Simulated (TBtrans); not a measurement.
# Transmission: Ta chain with one bond drawn out by 0.3 Å

The transmission of a Ta chain with one bond drawn out by 0.3 Å, at zero bias (LDA in SIESTA and TBtrans, DZP basis). The grey steps count the channels that the perfect lead has open at each energy, the most that could pass. The atoms stand where they were built, without relaxation. Spin–orbit coupling is left out. Both spins are treated alike.

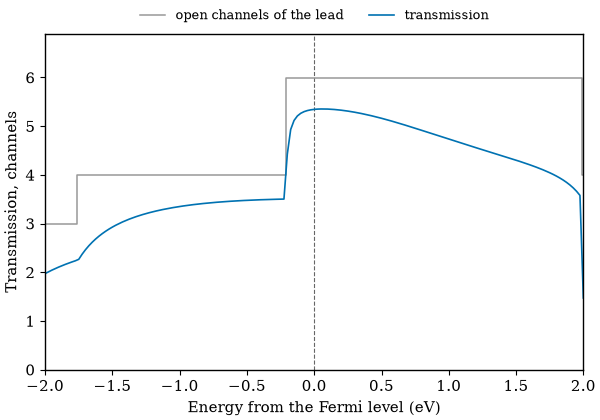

At the Fermi level the lead offers six channels for each spin, of which 5.34 get through. That makes a conductance of 5.34 G₀ (G₀ = 2e²/h). The leads are straight, evenly spaced chains, which a free chain of such atoms needn't be.

Unless a measurement is named, the values are calculated.

The run (TBtrans, transmission, LDA, Ta, 12 atoms, k-mesh 1×1×2, basis DZP, transverse mesh 1×1) took 2.8 s on 4 MPI ranks of Arm Neoverse V1, shared host. The earlier runs whose files it reads are not counted.
